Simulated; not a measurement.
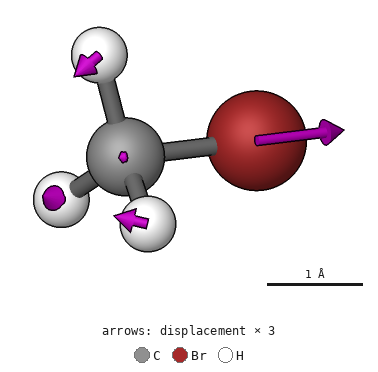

This is a relaxation of CH3Br. The starting structure is drawn; purple arrows show the displacements, magnified 3 times. The two geometries are superimposed by the best rigid fit.

The picture is a ball-and-stick view, seen at a tilt.

Theory: RKS PBE-D4/def2-SVP.

Input file:
```yaml
crystal:
  periodic: [false, false, false]
  atoms:
    - {symbol: C, position_ang: [-0.086075, 0.100118, 0.071640]}
    - {symbol: Br, position_ang: [0.810886, -0.943194, -0.674902]}
    - {symbol: H, position_ang: [0.638324, 0.957898, 0.312358]}
    - {symbol: H, position_ang: [-0.466232, -0.476054, 0.989239]}
    - {symbol: H, position_ang: [-0.896903, 0.361232, -0.698334]}
basis:
  gaussian: {orbitals: def2-SVP}
hamiltonian: {xc: pbe, dispersion: d4}
relax: {f_tol: 0.03, max_steps: 250}
```

Launched with:
```bash
dft run in.yaml --threads 2 --pin off --events-out ev --progress --plain --max-ram 4352MiB
```

Q: Which element moves most?

A: Bromine: up to 0.35 Å, against 0.13 Å for hydrogen.

Q: What happened in the run?

A: After 5 geometry steps the energy has fallen by 2.924 eV. Largest force component: 12 eV/Å at the start, 0.0052 eV/Å at the end. The atom that moves furthest after the best rigid fit is Br2 (0.35 Å). Largest moves by element: Br 0.35 Å, H 0.13 Å, C 0.03 Å. Among the contacts that change: C1–Br2 1.565 → 1.949 Å, C1–H3 1.148 → 1.104 Å. Bond angles that change, for instance: Br2–C1–H3 103.7° → 108.4°, H3–C1–H4 114.6° → 110.5°.

Time and hardware: the run behind this (5 atoms in its input) needed 4.8 s (wall time) on 2 threads of Arm Neoverse V1. The host was shared with other jobs. The program was a development build.
